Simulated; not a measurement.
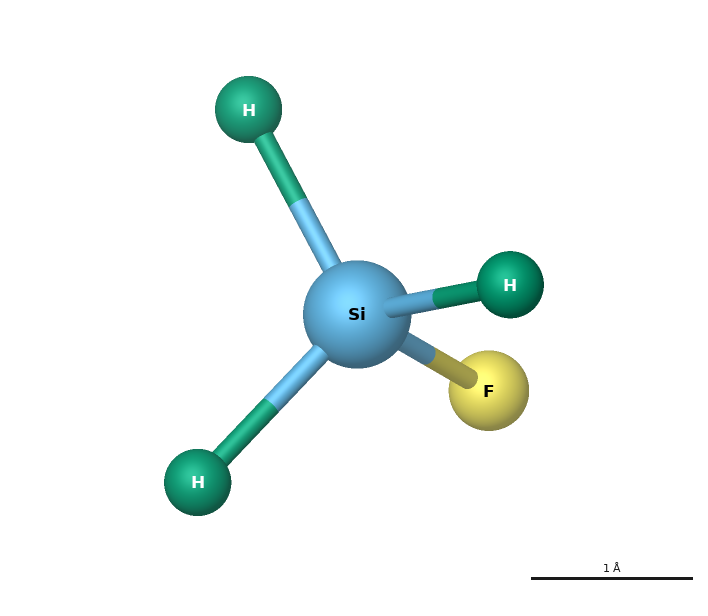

Every bond is drawn as one stick, whatever its order.

The geometry was computed by an optimisation with PBE0-D4/def2-TZVP.

> Which formula does it have?

FH3Si, 5 atoms: 1 fluorine, 3 hydrogen and 1 silicon.

> Which point group does it belong to?

C3v.

> How many sets of symmetry-equivalent atoms are there?

3: 1 Si, 3 H, 1 F.

The parts below concern this one geometry. Atoms keep their numbers from picture to picture.

## Shape

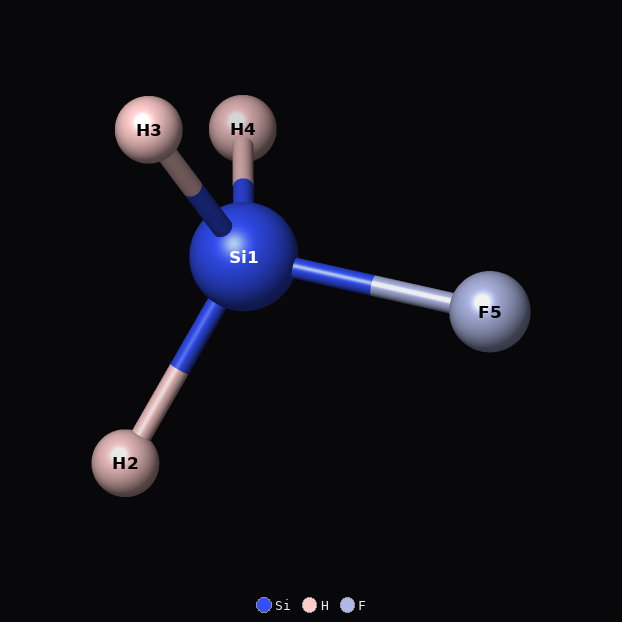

The atoms are numbered.

Give these bond angles: H2–Si1–H3, H2–Si1–F5.

```tsv
angle	degrees
H2–Si1–H3	110.6
H2–Si1–F5	108.3
```

## Charges

The questions are on Mulliken charges. Level of theory: RKS PBE0-D4/def2-TZVP.

List the Mulliken charges.

```tsv
atom	value (e)
Si1	0.41
H2	−0.03
H3	−0.03
H4	−0.03
F5	−0.32
```

## Electronic properties

Properties computed with RKS PBE0-D4/def2-TZVPP.

Computed properties:

- HOMO energy (Kohn–Sham orbital): −9.77 eV
- LUMO energy (Kohn–Sham orbital): −0.13 eV
- HOMO–LUMO gap: 9.64 eV

## Thermal motion

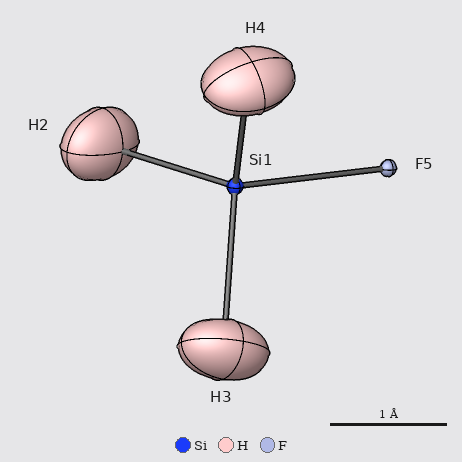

Displacement ellipsoids at the 50 % level, enlarged 2 times, from the internal vibrations of the free molecule (harmonic, no overall translation or rotation; no half-axis is drawn under 0.075 Å). Vibrations computed with RKS PBE0-D4/def2-TZVP. Temperature: 0 K (zero-point motion alone).

List U_eq and the three principal root-mean-square amplitudes for each kind of atom.

```json
{"atom": "Si1", "U_eq (Å²)": "0.00017", "rms amplitudes (Å)": "0.011, 0.011, 0.017"}
{"atom": "H2, H3, H4", "U_eq (Å²)": "0.0123", "rms amplitudes (Å)": "0.085, 0.104, 0.137"}
{"atom": "F5", "U_eq (Å²)": "0.00026", "rms amplitudes (Å)": "0.009, 0.009, 0.025"}
```

Mulliken values depend strongly on the basis set and can even reverse the polarity of a bond.

Wall times with 5 atoms in the input: PBE0-D4/def2-TZVPP, 0.45 s; PBE0-D4/def2-TZVP relaxation, 2.5 s; PBE0-D4/def2-TZVP vibrational analysis, 8.5 s. They ran on 4 threads (processor not recorded). Each time covers all that its run computed. The program was a development build.
